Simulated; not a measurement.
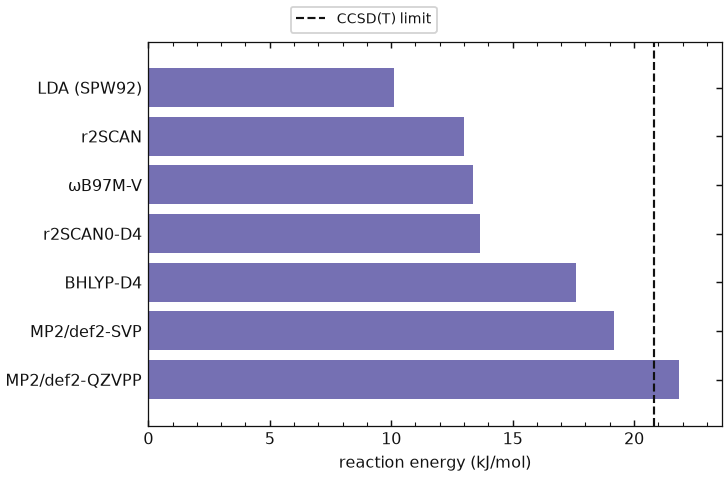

Electronic reaction energy of CH₅ClSeSn (C[Se][SnH2][Cl]) + GeH₃F ([F][GeH3]) → CH₅FGeSe (C[Se][GeH2][F]) + SnH₃Cl ([Cl][SnH3]) (SMILES in brackets) at several levels (functionals in def2-TZVPP unless a basis is named), isolated molecules at PBE0-D4 triple-zeta geometries, minima by their frequencies, no zero-point or thermal terms. The line is frozen-core CCSD(T) at the basis limit (MP2 extrapolated from triple and quadruple zeta, plus CCSD(T) less MP2 in a smaller set). No dispersion term is added to r2SCAN. The distance of MP2/def2-SVP and MP2/def2-QZVPP to the limit includes basis error. Core potentials past Kr. The limit lies 8.6 kJ/mol from CCSD(T)/def2-TZVPP, so the line itself is uncertain by a part of that.

**What do zero-point energy and temperature add?**

Zero-point change −1.8 kJ/mol; at 298.15 K and 1 bar the CCSD(T) limit plus thermal terms gives an enthalpy of reaction of 18.6 and a free energy of 19.0 kJ/mol (harmonic PBE0-D4 modes, ideal gas).

**Give the values.**

| level | kJ/mol | less CCSD(T) limit |
| --- | --- | --- |
| LDA (SPW92) | 10.1 | −10.7 |
| r2SCAN | 13.0 | −7.8 |
| ωB97M-V | 13.4 | −7.5 |
| r2SCAN0-D4 | 13.7 | −7.1 |
| BHLYP-D4 | 17.6 | −3.2 |
| MP2/def2-SVP | 19.2 | −1.7 |
| MP2/def2-QZVPP | 21.9 | 1.0 |
| CCSD(T) limit | 20.8 | 0.0 |

Caveats: no scalar relativity up to krypton; outer-core shells are correlated without core-valence functions, which makes the correlated values less sure; spin-orbit coupling is left out, and with Sn it can shift these values; one conformer of each flexible molecule.
